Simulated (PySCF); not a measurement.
# UCCSDT/cc-pVTZ run of PH (SMILES [PH])

What is the energy change on altering one bond length of PH at UCCSDT/cc-pVTZ? Input form: a Python script.

Program for the calculation: PySCF 2.14.0.

6 further runs of the same task are left out: 6 set aside as unsound or not needed. Runs told in other sessions of the task aren't counted.

**1. The molecule**

The species is PH (2 atoms), meant as a triplet with charge 0. As SMILES, `[PH]`. Geometry: relaxed at GFN2-xTB.

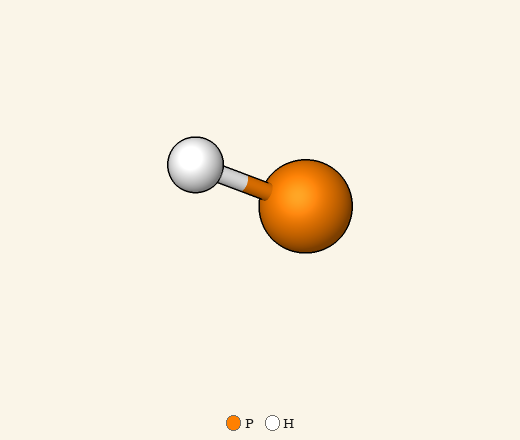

The structure, seen from a chosen angle (phosphorus orange, hydrogen white).

**2. The energy at UCCSDT/cc-pVTZ**

Input file input.py:

```python
from pyscf import gto, scf, cc

system = gto.M(
    atom='''
P        0.000000       0.000000       0.000000
H        0.000000       0.000000       1.399070
''',
    max_memory=1860,
    charge=0,
    verbose=3,
    basis='cc-pvtz',
    spin=2,
)

mf = scf.UHF(system)
mf.conv_tol = 1e-10
mf.kernel()
if not mf.converged:
    mf = mf.newton().run(mf.mo_coeff, mf.mo_occ)

mycc = cc.CCSDT(mf, frozen=5)
mycc.kernel()
e_tot = mycc.e_tot
print('E(%s) = %.9f' % ('CCSDT', e_tot))
```

Run with:

```bash
$ OMP_NUM_THREADS=1 python input.py
```

Standard output:

```text
WARN: HOMO -0.170147916300779 >= LUMO -0.170147916300783

converged SCF energy = -341.297670393743  <S^2> = 2.0272509  2S+1 = 3.0181126
_make_eris_incore_UCCSDT

WARN: A large `blksize_v_aaa` is being used, which may cause large memory consumption
      for storing contraction intermediates. If memory is sufficient, consider using
      `pyscf.cc.uccsdt_highm.UCCSDT` instead.

WARN: A large `blksize_v_aab` is being used, which may cause large memory consumption
      for storing contraction intermediates. If memory is sufficient, consider using
      `pyscf.cc.uccsdt_highm.UCCSDT` instead.

UCCSDT converged
E(UCCSDT) = -341.4329621356257   E_corr = -0.1352917418830137
E_corr(same-spin) = -0.0255216165131027
E_corr(oppo-spin) = -0.109770125369911
E(CCSDT) = -341.432962136
```

It took 56 s on 1 thread of Arm Neoverse V1, shared host; peak memory 0.47 GiB.

**3. The distorted shape**

Input file geometry.xyz:

```xyz
2

P      0.000000     0.000000    -0.209830
H      0.000000     0.000000     1.399070
```

Input file job.py:

```python
from pyscf import gto, scf, cc

mol = gto.M(
    atom='geometry.xyz',
    basis='cc-pvtz',
    max_memory=1860,
    verbose=4,
    spin=2,
)

myscf = scf.UHF(mol)
myscf.conv_tol = 1e-10
myscf.kernel()
if not myscf.converged:
    myscf = myscf.newton().run(myscf.mo_coeff, myscf.mo_occ)

mycc = cc.CCSDT(myscf, frozen=5)
mycc.kernel()
e_final = mycc.e_tot
print('E = %.10f Eh' % e_final)
```

Run with:

```bash
$ OMP_NUM_THREADS=1 python job.py
```

Standard output:

```text
PySCF version 2.14.0

[INPUT] num. atoms = 2
[INPUT] num. electrons = 16
[INPUT] charge = 0
[INPUT] spin (= nelec alpha-beta = 2S) = 2
[INPUT] symmetry False subgroup None
[INPUT] Mole.unit = angstrom
[INPUT] Symbol           X                Y                Z      unit          X                Y                Z       unit  Magmom
[INPUT]  1 P      0.000000000000   0.000000000000  -0.209830000000 AA    0.000000000000   0.000000000000  -0.396521232717 Bohr   0.0
[INPUT]  2 H      0.000000000000   0.000000000000   1.399070000000 AA    0.000000000000   0.000000000000   2.643859129095 Bohr   0.0

nuclear repulsion = 4.93359323997763
number of shells = 15
number of NR pGTOs = 75
number of NR cGTOs = 48
basis = cc-pvtz
ecp = {}

[... 20 lines left out ...]
WARN: HOMO -0.16517128871289 >= LUMO -0.165171288712891
[... 50 lines left out ...]
converged SCF energy = -341.286254957019  <S^2> = 2.0262846  2S+1 = 3.0174722
[... 17 lines left out ...]
WARN: A large `blksize_v_aaa` is being used, which may cause large memory consumption
[... 3 lines left out ...]
WARN: A large `blksize_v_aab` is being used, which may cause large memory consumption
[... 4 lines left out ...]
Init t2, MP2 energy = -0.107419972971156
[... 17 lines left out ...]
UCCSDT converged
[... 3 lines left out ...]
E = -341.4245445944 Eh
```

Wall time 64 s (1 thread of Arm Neoverse V1, shared host); peak memory 0.47 GiB.

**4. What came out**

Level: UCCSDT/cc-pVTZ, 5 core orbitals frozen.

| quantity | value |
| --- | --- |
| first shape: total energy | -341.43296 Eh |
| first shape: dipole moment (Hartree–Fock density) | 0.58 D |
| first shape: HOMO energy (Hartree–Fock orbitals) (highest over α and β) | -10.48 eV |
| first shape: LUMO energy (Hartree–Fock orbitals) (lowest over α and β) | 1.33 eV |
| first shape: correlation energy (5 core orbitals frozen) | -135.3 mEh |
| first shape: ⟨S²⟩ of the reference determinant | 2.027 |
| first shape: T1 diagnostic | 0.018 |
| distorted shape: total energy | -341.42454 Eh |
| distorted shape: dipole moment (Hartree–Fock density) | 0.24 D |
| distorted shape: HOMO energy (Hartree–Fock orbitals) (highest over α and β) | -10.57 eV |
| distorted shape: LUMO energy (Hartree–Fock orbitals) (lowest over α and β) | 1.28 eV |
| distorted shape: correlation energy (5 core orbitals frozen) | -138.3 mEh |
| distorted shape: ⟨S²⟩ of the reference determinant | 2.026 |
| distorted shape: T1 diagnostic | 0.018 |
| energy change with the P1–H2 bond stretched from 1.399 to 1.609 Å | 0.229 eV |

What this shows: With the P1–H2 bond stretched from 1.399 to 1.609 Å the energy rises by 0.23 eV (5.3 kcal/mol). The first shape isn't relaxed at this level, so the change isn't measured from a minimum.
